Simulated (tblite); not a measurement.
# Geometry relaxation of C3H7O3Si (part 2 of 4)

C3H7O3Si, multiplicity 2; GFN2-xTB geometry optimisation, gas phase (tblite 0.8.0). It belongs to a series of runs on one base structure; here: H removed from Si.

Geometry of the input (Å):
```
C  0.3488  -1.4949  0.0554
C  0.1142  -0.1523  0.6891
Si -1.6852  0.2025  0.6870
O  -2.2786  0.7039  -0.8591
C  0.8974  0.9039  -0.0110
O  0.2386  1.8420  -0.5196
O  2.2783  0.8733  -0.1385
H  0.4429  -1.3190  -1.0383
H  -0.5519  -2.1198  0.2593
H  1.2162  -2.0353  0.4010
H  0.4844  -0.2401  1.7573
H  -2.0281  1.2597  1.6762
H  -2.2286  -0.0396  -1.5074
H  2.7510  1.6152  -0.6332
```

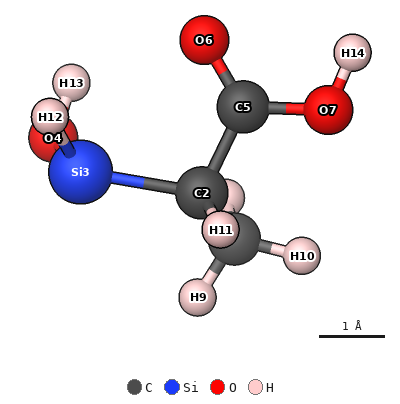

Fig. 1: The geometry at step 44 of the log (ball-and-stick view, seen at a tilt; atoms are numbered from 1 in the order of the input).

**Trajectory as extended XYZ, continued**
```
14
Properties=species:S:1:pos:R:3:forces:R:3 step=27 energy=-650.68389
C     0.4132   -1.5145   -0.0164    0.0850   0.0970   0.0430
C     0.0723   -0.1977    0.6840   -0.1910   0.2590  -0.1470
Si   -1.7725    0.3556    0.7420   -0.2020   0.0100   0.1370
O    -2.5896    0.2530   -0.6656    0.6240  -0.0710  -0.3310
C     0.8469    0.9016    0.0241   -0.0900   0.2050  -0.0340
O     0.3586    1.9052   -0.4431   -0.0570  -0.2180   0.0720
O     2.1631    0.6804   -0.0352    0.0630   0.0010   0.0030
H     0.3289   -1.3898   -1.0908   -0.2450  -0.1120  -0.1650
H    -0.2484   -2.3085    0.3234    0.1000   0.0110  -0.0650
H     1.4540   -1.7772    0.1729   -0.0910  -0.1200   0.1340
H     0.4053   -0.2558    1.7159    0.2130  -0.0340   0.1970
H    -1.9257    1.6580    1.4050    0.0580  -0.2010  -0.2390
H    -2.1021    0.2721   -1.5045   -0.3460   0.1590   0.3860
H     2.5953    1.4172   -0.4940    0.0800   0.0120   0.0100
14
Properties=species:S:1:pos:R:3:forces:R:3 step=29 energy=-650.70358
C     0.4131   -1.5100   -0.0158   -0.0080   0.0210  -0.0380
C     0.0728   -0.1895    0.6812   -0.0230   0.0300   0.0980
Si   -1.7754    0.3448    0.7530   -0.0460  -0.0280   0.0910
O    -2.5694    0.2778   -0.6633    0.1730  -0.1330  -0.0490
C     0.8459    0.9062    0.0176   -0.0150   0.0440   0.0750
O     0.3501    1.9040   -0.4449   -0.0540   0.0160  -0.0570
O     2.1650    0.6853   -0.0387   -0.0170   0.0310  -0.0050
H     0.3309   -1.3972   -1.0945   -0.1560  -0.0570  -0.0690
H    -0.2528   -2.3038    0.3123    0.0130   0.0070   0.0030
H     1.4430   -1.7931    0.1927   -0.0170  -0.0460   0.0670
H     0.4233   -0.2542    1.7153    0.1040   0.0110  -0.0100
H    -1.9409    1.6436    1.4005    0.0410  -0.0730  -0.1250
H    -2.1100    0.2646   -1.5038   -0.0410   0.1690   0.0090
H     2.6037    1.4210   -0.4935    0.0460   0.0070   0.0090
14
Properties=species:S:1:pos:R:3:forces:R:3 step=31 energy=-650.73524
C     0.3978   -1.5000   -0.0158    0.0100  -0.0820  -0.0870
C     0.0636   -0.1845    0.6871    0.1130  -0.1140   0.1890
Si   -1.7767    0.3298    0.7604   -0.0250  -0.0640  -0.0190
O    -2.5340    0.1888   -0.6627    0.0130  -0.1070  -0.1520
C     0.8387    0.9093    0.0245    0.0030   0.0100   0.1700
O     0.3434    1.9060   -0.4388   -0.0400   0.0610  -0.1540
O     2.1600    0.6913   -0.0123   -0.0770   0.0320  -0.0890
H     0.2712   -1.4016   -1.0923   -0.0680  -0.0160  -0.0360
H    -0.2315   -2.3160    0.3270   -0.0770   0.0490   0.0840
H     1.4345   -1.7595    0.1765    0.0940  -0.0820  -0.0370
H     0.4295   -0.2568    1.7154    0.0910   0.0150   0.0100
H    -1.8904    1.6484    1.3539   -0.0730   0.1180   0.0060
H    -2.1054    0.3362   -1.5087   -0.0220   0.1470   0.0660
H     2.5985    1.4080   -0.4963    0.0580   0.0340   0.0510
14
Properties=species:S:1:pos:R:3:forces:R:3 step=33 energy=-650.75168
C     0.3856   -1.4970   -0.0197    0.0610  -0.0360   0.0560
C     0.0641   -0.1877    0.7056    0.0500   0.0090  -0.0240
Si   -1.7799    0.3144    0.7581    0.0140   0.0220  -0.0980
O    -2.4967    0.1017   -0.6795    0.1500   0.1030  -0.2650
C     0.8321    0.9172    0.0441   -0.0420   0.0250  -0.0960
O     0.3364    1.9043   -0.4446   -0.0420  -0.1040  -0.0060
O     2.1525    0.7019    0.0033    0.0050  -0.0150  -0.0190
H     0.2084   -1.4030   -1.0918    0.0320   0.0020   0.0820
H    -0.2230   -2.3184    0.3507   -0.0520   0.0720   0.0660
H     1.4321   -1.7384    0.1546    0.0280  -0.1150  -0.1790
H     0.4388   -0.2598    1.7256    0.1130  -0.0590   0.1250
H    -1.8443    1.6559    1.3200   -0.1730   0.0470  -0.0280
H    -2.1043    0.4054   -1.5104   -0.1430   0.0050   0.3180
H     2.5976    1.4030   -0.4983    0.0000   0.0450   0.0680
14
Properties=species:S:1:pos:R:3:forces:R:3 step=35 energy=-650.76109
C     0.3882   -1.5000   -0.0198    0.0180   0.0290   0.1090
C     0.0718   -0.1893    0.7120    0.0000   0.0460  -0.0470
Si   -1.7777    0.3105    0.7564    0.0610   0.0820  -0.0280
O    -2.4885    0.1035   -0.6846   -0.0530  -0.0660   0.1310
C     0.8289    0.9221    0.0450    0.0000  -0.0710  -0.1510
O     0.3295    1.9027   -0.4525   -0.0510  -0.1200   0.0500
O     2.1484    0.7042   -0.0019    0.0500  -0.0030   0.0370
H     0.2034   -1.4059   -1.0909    0.0560   0.0210   0.0970
H    -0.2292   -2.3134    0.3539   -0.0240   0.0500   0.0660
H     1.4338   -1.7502    0.1508   -0.0060  -0.0960  -0.1820
H     0.4522   -0.2628    1.7326    0.0690  -0.0480   0.0280
H    -1.8571    1.6576    1.3141   -0.1500  -0.0340  -0.0530
H    -2.1077    0.4140   -1.5049    0.0610   0.1580  -0.0940
H     2.6033    1.4066   -0.4924   -0.0310   0.0520   0.0380
14
Properties=species:S:1:pos:R:3:forces:R:3 step=38 energy=-650.78910
C     0.3859   -1.5056   -0.0028   -0.0610   0.0010  -0.0450
C     0.0991   -0.1924    0.7368    0.0370  -0.0200   0.0030
Si   -1.7590    0.3004    0.7496    0.0760   0.0210   0.0720
O    -2.4341    0.0529   -0.7025    0.0740   0.1170  -0.1150
C     0.8200    0.9167    0.0341    0.1350  -0.1160   0.0960
O     0.2934    1.8767   -0.4731   -0.0090  -0.0950  -0.0380
O     2.1423    0.7210    0.0042    0.0820   0.0340   0.0270
H     0.1650   -1.4103   -1.0646   -0.0640   0.0590  -0.0120
H    -0.2509   -2.2912    0.3951    0.0920  -0.0680   0.0530
H     1.4336   -1.7910    0.0887   -0.0710  -0.0090   0.0790
H     0.5186   -0.2761    1.7490   -0.1050   0.0630  -0.1810
H    -1.9063    1.6600    1.2600   -0.0860  -0.0570  -0.0210
H    -2.1166    0.5120   -1.4879   -0.0550  -0.0220   0.1190
H     2.6082    1.4264   -0.4687   -0.0480   0.0940  -0.0380
14
Properties=species:S:1:pos:R:3:forces:R:3 step=40 energy=-650.79624
C     0.3791   -1.5056    0.0022   -0.0190  -0.0710  -0.0790
C     0.1052   -0.1927    0.7392    0.0440  -0.0420  -0.0570
Si   -1.7524    0.2963    0.7505    0.0600  -0.0610  -0.0490
O    -2.4149    0.0522   -0.7091    0.0180   0.0590  -0.0190
C     0.8274    0.9073    0.0334    0.0420   0.0650   0.0510
O     0.2873    1.8598   -0.4768    0.0610  -0.0760  -0.0780
O     2.1522    0.7320    0.0092    0.0520   0.0250   0.0030
H     0.1588   -1.4047   -1.0574   -0.1270   0.0280  -0.0610
H    -0.2596   -2.2843    0.4079    0.0570  -0.1040   0.0190
H     1.4226   -1.8050    0.0815   -0.0060   0.0080   0.1270
H     0.5298   -0.2720    1.7418   -0.0480   0.0190   0.0450
H    -1.9211    1.6467    1.2583   -0.0820   0.0620   0.0370
H    -2.1192    0.5280   -1.4905   -0.0030   0.0190   0.0770
H     2.6042    1.4414   -0.4723   -0.0510   0.0690  -0.0160
14
Properties=species:S:1:pos:R:3:forces:R:3 step=42 energy=-650.80368
C     0.3715   -1.5095   -0.0001    0.0300  -0.0420   0.0170
C     0.1155   -0.1952    0.7408   -0.0130  -0.0070  -0.0420
Si   -1.7390    0.2885    0.7477   -0.0500   0.0300  -0.0420
O    -2.3937    0.0464   -0.7155    0.0160   0.0900  -0.0760
C     0.8357    0.9069    0.0392   -0.0200   0.0000  -0.1280
O     0.2858    1.8441   -0.4898    0.0810  -0.0380  -0.0300
O     2.1613    0.7443    0.0141    0.0430   0.0540   0.0350
H     0.1346   -1.4005   -1.0571   -0.0450  -0.0330   0.0180
H    -0.2613   -2.2867    0.4188    0.0060  -0.0690  -0.0210
H     1.4120   -1.8160    0.0867    0.0220   0.0180  -0.0010
H     0.5354   -0.2688    1.7427    0.0060  -0.0510   0.1180
H    -1.9342    1.6379    1.2565   -0.0530   0.0130   0.0260
H    -2.1211    0.5499   -1.4899   -0.0070  -0.0220   0.1370
H     2.5969    1.4582   -0.4761   -0.0160   0.0550  -0.0120
14
Properties=species:S:1:pos:R:3:forces:R:3 step=44 energy=-650.80845
C     0.3695   -1.5169    0.0016    0.0040  -0.0100   0.0530
C     0.1281   -0.1989    0.7427   -0.0460  -0.0040   0.0400
Si   -1.7279    0.2889    0.7424   -0.0770   0.0530   0.0390
O    -2.3819    0.0513   -0.7209   -0.0220   0.0100  -0.0030
C     0.8445    0.9004    0.0340   -0.0080  -0.0530  -0.0750
O     0.2845    1.8247   -0.5064    0.0600   0.0200  -0.0620
O     2.1725    0.7578    0.0165    0.0050   0.0690   0.0350
H     0.1176   -1.3988   -1.0521    0.0020  -0.0890   0.0550
H    -0.2643   -2.2894    0.4302    0.0030  -0.0420  -0.0520
H     1.4075   -1.8342    0.0832    0.0190   0.0460  -0.0430
H     0.5442   -0.2713    1.7496   -0.0020  -0.0470   0.0110
H    -1.9651    1.6328    1.2558    0.0130  -0.0370   0.0080
H    -2.1211    0.5724   -1.4834    0.0320   0.0460   0.0090
H     2.5912    1.4806   -0.4753    0.0180   0.0390  -0.0150
14
Properties=species:S:1:pos:R:3:forces:R:3 step=46 energy=-650.81233
C     0.3689   -1.5243    0.0052   -0.0330   0.0230   0.0290
C     0.1315   -0.2030    0.7440   -0.0310   0.0160   0.0460
Si   -1.7279    0.2929    0.7426   -0.0190  -0.0120   0.0380
O    -2.3796    0.0565   -0.7226   -0.0070   0.0140   0.0130
C     0.8497    0.8916    0.0245    0.0160  -0.0080   0.0690
O     0.2903    1.8126   -0.5217   -0.0160   0.0040  -0.1020
O     2.1806    0.7703    0.0224   -0.0170   0.0200   0.0140
H     0.1061   -1.4050   -1.0456    0.0190  -0.0970   0.0370
H    -0.2613   -2.3001    0.4341    0.0180  -0.0190  -0.0240
H     1.4089   -1.8378    0.0773    0.0070   0.0420  -0.0360
H     0.5484   -0.2767    1.7536   -0.0230  -0.0110  -0.0850
H    -1.9864    1.6333    1.2527    0.0470  -0.0250   0.0160
H    -2.1176    0.5920   -1.4740    0.0270   0.0440  -0.0250
H     2.5878    1.4972   -0.4745    0.0130   0.0080   0.0100
14
Properties=species:S:1:pos:R:3:forces:R:3 step=49 energy=-650.81618
C     0.3650   -1.5271    0.0091    0.0170   0.0000  -0.0250
C     0.1248   -0.2036    0.7448    0.0150   0.0180  -0.0610
Si   -1.7354    0.2913    0.7477    0.0230  -0.0300  -0.0370
O    -2.3788    0.0601   -0.7234    0.0220   0.0820  -0.0220
C     0.8512    0.8893    0.0230   -0.0360   0.0610  -0.0090
O     0.2979    1.8043   -0.5423   -0.0480  -0.0870  -0.0340
O     2.1839    0.7814    0.0334   -0.0260  -0.0210   0.0330
H     0.0947   -1.4235   -1.0397    0.0100  -0.0180  -0.0290
H    -0.2512   -2.3169    0.4323    0.0200   0.0270   0.0690
H     1.4111   -1.8231    0.0723   -0.0070   0.0140  -0.0200
H     0.5448   -0.2825    1.7494    0.0000   0.0090   0.0100
H    -1.9842    1.6347    1.2510    0.0320  -0.0010   0.0370
H    -2.1107    0.6094   -1.4655   -0.0030  -0.0200   0.0370
H     2.5862    1.5056   -0.4742   -0.0180  -0.0330   0.0500
14
Properties=species:S:1:pos:R:3:forces:R:3 step=51 energy=-650.81933
C     0.3615   -1.5276    0.0120    0.0500  -0.0370  -0.0480
C     0.1250   -0.2016    0.7455    0.0170  -0.0450  -0.0680
Si   -1.7349    0.2863    0.7457    0.0090   0.0250  -0.0190
O    -2.3709    0.0662   -0.7295    0.0020   0.0770  -0.0140
C     0.8517    0.8906    0.0244   -0.0790  -0.0210  -0.1510
O     0.2928    1.7846   -0.5695   -0.0020  -0.0600   0.0210
O     2.1854    0.7926    0.0449   -0.0620   0.0220   0.0690
H     0.0816   -1.4406   -1.0346   -0.0210   0.0480  -0.0640
H    -0.2448   -2.3211    0.4433    0.0270   0.0500   0.1000
H     1.4097   -1.8178    0.0605    0.0140   0.0060   0.0130
H     0.5440   -0.2874    1.7479    0.0240   0.0200   0.0700
H    -1.9809    1.6297    1.2562    0.0290  -0.0280   0.0290
H    -2.1047    0.6310   -1.4601    0.0040  -0.0180   0.0160
H     2.5837    1.5148   -0.4686   -0.0100  -0.0390   0.0470
14
Properties=species:S:1:pos:R:3:forces:R:3 step=53 energy=-650.82623
C     0.3576   -1.5347    0.0151    0.0400  -0.0720  -0.0530
C     0.1308   -0.2032    0.7436   -0.0220  -0.1280   0.0260
Si   -1.7300    0.2788    0.7381   -0.0100   0.0810   0.0460
O    -2.3533    0.0891   -0.7450   -0.0410   0.0500   0.0160
C     0.8501    0.8840    0.0137   -0.1060  -0.1380  -0.2340
O     0.2775    1.7283   -0.6386    0.1130  -0.0090   0.0640
O     2.1855    0.8232    0.0787   -0.1650   0.1050   0.0640
H     0.0486   -1.4761   -1.0257   -0.0740   0.1060  -0.0350
H    -0.2270   -2.3254    0.4836    0.0730   0.0650   0.0530
H     1.4096   -1.8117    0.0285    0.0490  -0.0170   0.0690
H     0.5469   -0.2971    1.7482    0.0370   0.0560   0.0060
H    -1.9828    1.6160    1.2720    0.0470  -0.0760   0.0080
H    -2.0889    0.6891   -1.4456    0.0260   0.0030  -0.0620
H     2.5748    1.5393   -0.4489    0.0310  -0.0260   0.0310
14
Properties=species:S:1:pos:R:3:forces:R:3 step=55 energy=-650.83921
C     0.3586   -1.5504    0.0118   -0.0060  -0.0420   0.0140
C     0.1289   -0.2144    0.7317   -0.0760  -0.1120   0.0980
Si   -1.7310    0.2744    0.7327   -0.0050   0.0450   0.0540
O    -2.3461    0.1384   -0.7586   -0.1040  -0.0290   0.1150
C     0.8375    0.8634   -0.0182   -0.0080  -0.1970   0.0180
O     0.2667    1.6514   -0.7365    0.1260   0.0720  -0.0420
O     2.1685    0.8664    0.1380   -0.2270   0.1060  -0.0410
H     0.0084   -1.5276   -1.0205   -0.0870   0.1070   0.1040
H    -0.1835   -2.3346    0.5415    0.1150   0.0220  -0.0870
H     1.4199   -1.7879   -0.0098    0.0440  -0.0810   0.0680
H     0.5443   -0.3046    1.7416    0.0430   0.0920  -0.1520
H    -1.9726    1.6006    1.3018    0.0530  -0.0770   0.0060
H    -2.0610    0.7627   -1.4249    0.0660   0.0750  -0.1890
H     2.5608    1.5616   -0.4129    0.0660   0.0190   0.0350
14
Properties=species:S:1:pos:R:3:forces:R:3 step=58 energy=-650.85443
C     0.3644   -1.5666    0.0068    0.0140   0.0440   0.0430
C     0.1100   -0.2314    0.7149   -0.0070   0.0500  -0.0110
Si   -1.7422    0.2756    0.7362    0.0000  -0.0820  -0.0410
O    -2.3573    0.1939   -0.7583   -0.0960   0.0210   0.0650
C     0.8197    0.8358   -0.0492   -0.0870   0.1870   0.0020
O     0.2802    1.5965   -0.8230    0.0200  -0.1370  -0.0020
O     2.1324    0.9032    0.1942    0.0340  -0.0570  -0.0220
H    -0.0223   -1.5718   -1.0131   -0.0210   0.0730   0.1280
H    -0.1234   -2.3535    0.5728    0.0020  -0.1360  -0.0540
H     1.4359   -1.7571   -0.0278    0.0030  -0.1070  -0.0270
H     0.5376   -0.2992    1.7186    0.0550   0.0600  -0.0700
H    -1.9479    1.5888    1.3355    0.0250   0.0200   0.0550
H    -2.0331    0.8145   -1.4133    0.0480   0.0160  -0.1320
H     2.5453    1.5707   -0.3764    0.0100   0.0480   0.0660
14
Properties=species:S:1:pos:R:3:forces:R:3 step=60 energy=-650.87042
C     0.3772   -1.5832    0.0117   -0.0210  -0.1310   0.0600
C     0.0899   -0.2418    0.6911    0.1230   0.0400  -0.1480
Si   -1.7545    0.2737    0.7290   -0.0880   0.0030  -0.0110
O    -2.3844    0.2974   -0.7600   -0.0430   0.0410   0.0500
C     0.7986    0.8137   -0.0887   -0.0870   0.2880  -0.3230
O     0.2924    1.4919   -0.9638    0.2780  -0.3260   0.3770
O     2.0875    0.9527    0.2619   -0.1860   0.0410  -0.1100
H    -0.0602   -1.6305   -0.9815    0.0080   0.0470  -0.0460
H    -0.0404   -2.3875    0.6096   -0.0880  -0.0670   0.0150
H     1.4538   -1.7479   -0.0608   -0.0630   0.0350  -0.0650
H     0.5320   -0.2858    1.6807    0.0920   0.0730   0.2290
H    -1.9245    1.5597    1.4113    0.0300  -0.0770  -0.0080
H    -1.9911    0.8850   -1.4113    0.0350  -0.0250  -0.0660
H     2.5231    1.6022   -0.3115    0.0100   0.0590   0.0470
14
Properties=species:S:1:pos:R:3:forces:R:3 step=62 energy=-650.88057
C     0.3794   -1.5943    0.0188   -0.0270  -0.0380   0.0470
C     0.0965   -0.2436    0.6842    0.0720  -0.0130   0.0370
Si   -1.7550    0.2748    0.7201    0.0180  -0.0710   0.0590
O    -2.3921    0.3344   -0.7628   -0.0370   0.0270   0.0130
C     0.7995    0.8071   -0.1050    0.0740  -0.0490   0.0060
O     0.2985    1.4518   -0.9986    0.0940   0.0180  -0.0120
O     2.0780    0.9714    0.2698   -0.1230   0.0850  -0.0820
H    -0.0699   -1.6285   -0.9675   -0.0080  -0.0510  -0.1200
H    -0.0324   -2.3977    0.6212   -0.1230  -0.0400   0.0220
H     1.4533   -1.7695   -0.0694   -0.0590   0.0910  -0.0420
H     0.5401   -0.2721    1.6779    0.0330   0.0630   0.1260
H    -1.9322    1.5362    1.4439    0.0430  -0.0550  -0.0280
H    -1.9810    0.9012   -1.4217    0.0410  -0.0140  -0.0510
H     2.5167    1.6283   -0.2929    0.0030   0.0470   0.0250
```

The GFN2-xTB geometry optimisation behind this (14 atoms in its input) took 0.78 s on one thread of Arm Neoverse V1, with a peak memory of 0.17 GiB. The host was shared with other jobs, which can slow a run.
